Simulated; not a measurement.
# Honeycomb PN bilayer, like faces together from above and from the side

Honeycomb PN bilayer, like faces together; a = 2.710 Å in the plane. The picture shows the structure after relaxing cell and atoms with r²SCAN with D4 dispersion.

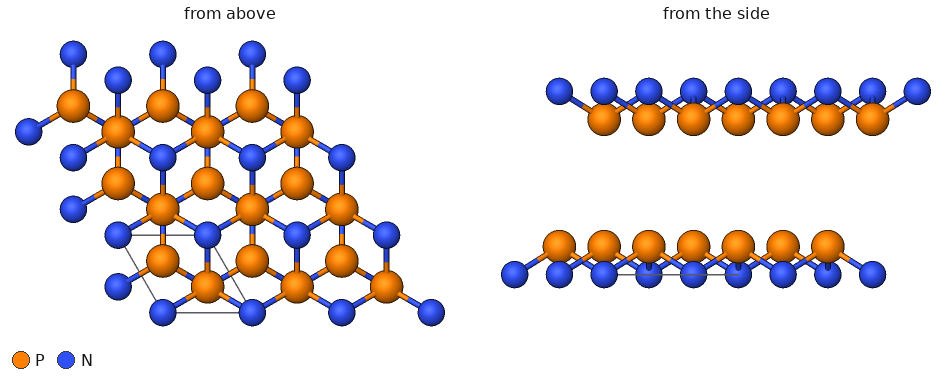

Two layers lie on one another. The gap between them, from the highest nuclei of one to the lowest of the next, measures 3.86 Å, and no bonds cross it. The closest atoms on its two sides are 4.16 Å apart. Around each P lie three N, 1.78 Å away.

Cost of the run (cell relaxation, r2SCAN-D4, PN, 4 atoms, k-mesh 12×12×1, cutoff 500 eV): 76 s of wall time on 2 threads of Arm Neoverse V1, shared host.
